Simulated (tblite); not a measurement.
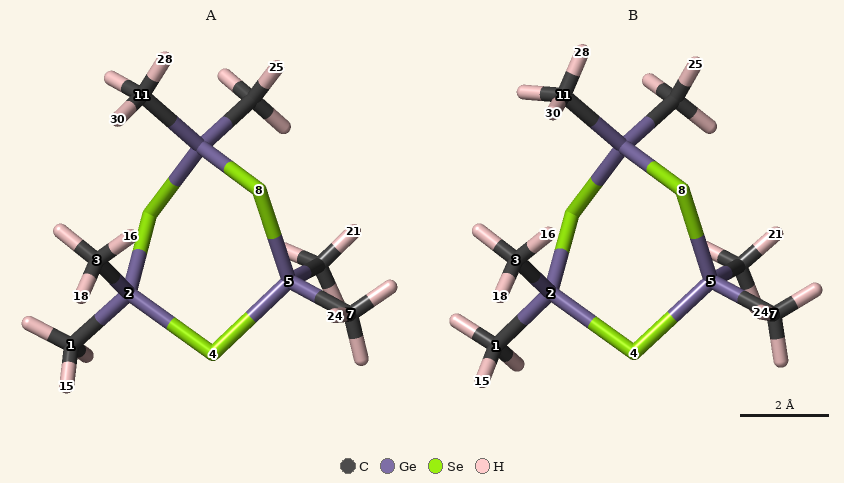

Two geometries of C6H18Ge3Se3, drawn at one scale. One is the start of a relaxation, the other its converged end. Style: stick. Shown face on.

Theory: tblite 0.8.0, GFN2-xTB geometry optimisation, gas phase. 

**Which one is relaxed?**

Structure A is the relaxed one. After 108 geometry steps the energy has fallen by 0.025 eV. An H atom moves most after the best rigid fit: 0.43 Å. Largest moves by element: H 0.43 Å, C 0.06 Å, Se 0.06 Å, Ge 0.04 Å. Among the contacts that change: C–Ge 2.007 → 1.997 Å, C–H 1.076 → 1.086 Å, C–Ge 1.983 → 1.990 Å, Ge–Se 2.395 → 2.400 Å. Among other motions, torsion angles change about C–Ge by about 25°.

Cost: the GFN2-xTB geometry optimisation behind this (30 atoms in its input) took 3.2 s of wall time on 2 threads of Intel Xeon Platinum 8488C, with a peak memory of 0.18 GiB. The host was shared with other jobs.
